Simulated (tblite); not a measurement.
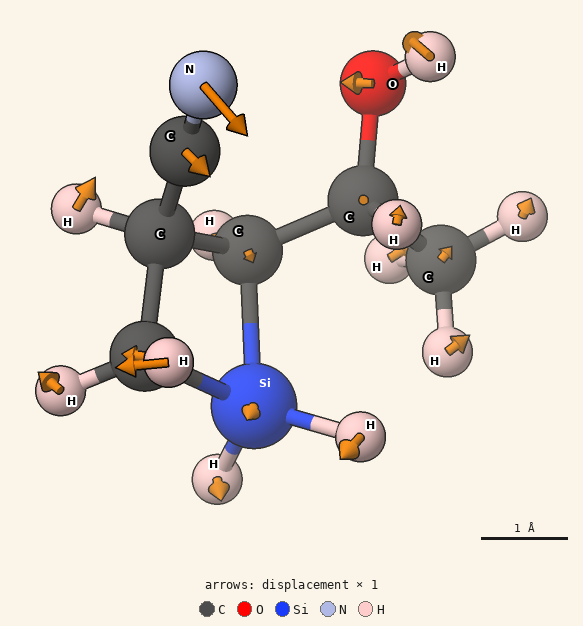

This is a relaxation of C$_{6}$H$_{11}$NOSi. The starting structure is drawn; orange arrows show the displacements, at their true length. The two geometries are superimposed by the best rigid fit.

The picture is a ball-and-stick view, seen from a free direction.

Method: tblite, GFN2-xTB geometry optimisation, gas phase. 

> What did the optimiser do to the structure, and how much energy did it gain?

The largest moves after the best rigid fit, 0.85 Å, are those of N and H atoms. By element the largest moves are N 0.85 Å, H 0.84 Å, C 0.47 Å, O 0.44 Å, Si 0.29 Å. Some distances before and after: C–C 1.486 → 1.556 Å, C–Si 1.854 → 1.916 Å, H–O 1.011 → 0.962 Å, C–H 1.136 → 1.093 Å. Among the angles between lasting bonds that change: C–C–Si 109.1° → 120.7°, O–C–C 116.8° → 106.8°, H–C–H 115.5° → 107.5°. Among other motions, torsion angles change about C–O by about 35°, C–C by about 20°. After 123 geometry steps the energy has fallen by 88.1 kJ/mol.

Cost: the GFN2-xTB geometry optimisation behind this (20 atoms in its input) took 1.8 s (wall time) on one thread of Arm Neoverse N1, with a peak memory of 0.18 GiB. The host was shared, so the time is rough.
